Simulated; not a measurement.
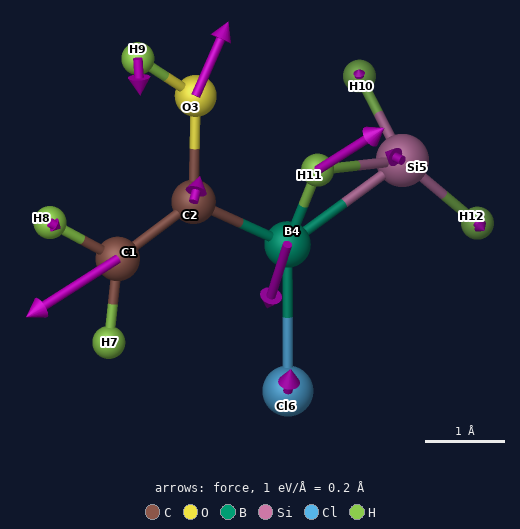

Starting geometry of C2H6BClOSi with the computed forces as purple arrows. A ball-and-stick model, seen at a tilt.

The run was meant to prepare an end point of a later path (hydrogen shift) calculation, from a guessed geometry; whether the relaxed structure still is that end point isn't judged here.

Theory: RKS PBE/STO-3G.

The input:
```yaml
crystal:
  periodic: [false, false, false]
  atoms:
    - { symbol: C, position_ang: [-1.0299, 1.3919, 1.2025] }
    - { symbol: C, position_ang: [-0.1745, 0.7411, 0.4984] }
    - { symbol: O, position_ang: [1.1041, 1.2194, 0.3796] }
    - { symbol: B, position_ang: [-0.4652, -0.6017, -0.2142] }
    - { symbol: Si, position_ang: [0.8162, -1.5959, -1.225] }
    - { symbol: Cl, position_ang: [-2.2446, -1.3068, -0.1298] }
    - { symbol: H, position_ang: [-2.0743, 1.099, 1.2959] }
    - { symbol: H, position_ang: [-0.7675, 2.3845, 1.6652] }
    - { symbol: H, position_ang: [1.4351, 2.1015, 0.8716] }
    - { symbol: H, position_ang: [1.3247, -0.7397, -2.2723] }
    - { symbol: H, position_ang: [0.67606, -0.58378, 0.04293] }
    - { symbol: H, position_ang: [0.2433, -2.8042, -1.7535] }
basis:
  gaussian: { orbitals: STO-3G }
hamiltonian:
  xc: pbe
relax:
  f_tol: 0.02
  max_steps: 50
```

Command:
```bash
dft run input.yaml --threads 1 --pin off --max-ram 2048MiB --backend cpu --events-out ev --progress --plain --runs-dir out
```

> What follows when this structure is relaxed?

It isn't relaxed: the largest force vector, on C1, is 7.30 eV/Å. The final displacements follow the starting forces only in part (cosine between the two patterns 0.46). Over 13 geometry steps the energy falls by 132.6 kcal/mol. The largest force component goes from 5.4 to 0.0079 eV/Å. The atom that moves furthest after the best rigid fit is H11 (1.79 Å). Largest moves by element: H 1.79 Å, C 0.26 Å, Cl 0.23 Å, B 0.19 Å, Si 0.12 Å, O 0.07 Å. Near-neighbour distances that change, for instance: C2–H11 1.639 → 3.572 Å, B4–H11 1.170 → 2.821 Å, Si5–H11 1.628 → 1.458 Å, B4–Cl6 1.916 → 1.797 Å. Bonds break: B4–H11 (1.17 → 2.82 Å). Bond angles that change, for instance: B4–Si5–H11 37.5° → 109.7°, H11–Si5–H12 140.7° → 108.2°, C2–O3–H9 122.7° → 103.0°.

Limits of the set-up: STO-3G is a minimal basis, so the numbers are rough.

The PBE/STO-3G relaxation behind this (12 atoms in its input) took 35 s on one thread of Intel Xeon Platinum 8488C (Sapphire Rapids), with a peak memory of 0.2 GiB. The host was shared, so the time is rough. The program was a development build.
